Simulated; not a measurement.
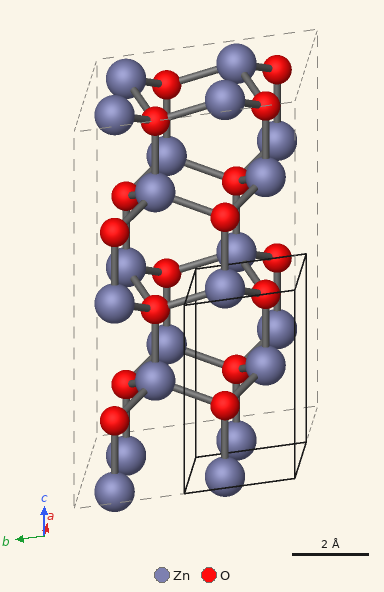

View from a general direction, drawn as a ball-and-stick model. A block of 2×2×2 cells is shown, with one conventional unit cell in solid outline.

ZnO, space group P6_3mc (No. 186), a = 3.24 Å, b = 3.24 Å, c = 5.26 Å, α = 90.00°, β = 90.00°, γ = 120.00°.

Computational set-up: DFT, r2SCAN, plane waves, PAW, plane-wave cutoff 500 eV, 9×9×4 k-mesh, no spin polarisation.

Question: Does it come out as a metal, or with a gap?

Answer: A semiconductor at this level, with a gap of 1.21 eV, direct.

Question: Estimate ε∞.

Answer: ε∞ averages 4.4.

The structure was taken from a structure type filled with these elements by a generator (whether the compound takes this form wasn't checked). The cell was then strained or its atoms displaced on purpose. It went into a calculation with the program.

The run behind this (4 atoms in its input) took 2.5 min of wall time on 2 threads of AMD EPYC 7R13 (Zen 3), with a peak memory of 1.7 GiB. The host was shared with other jobs. The program was a development build.
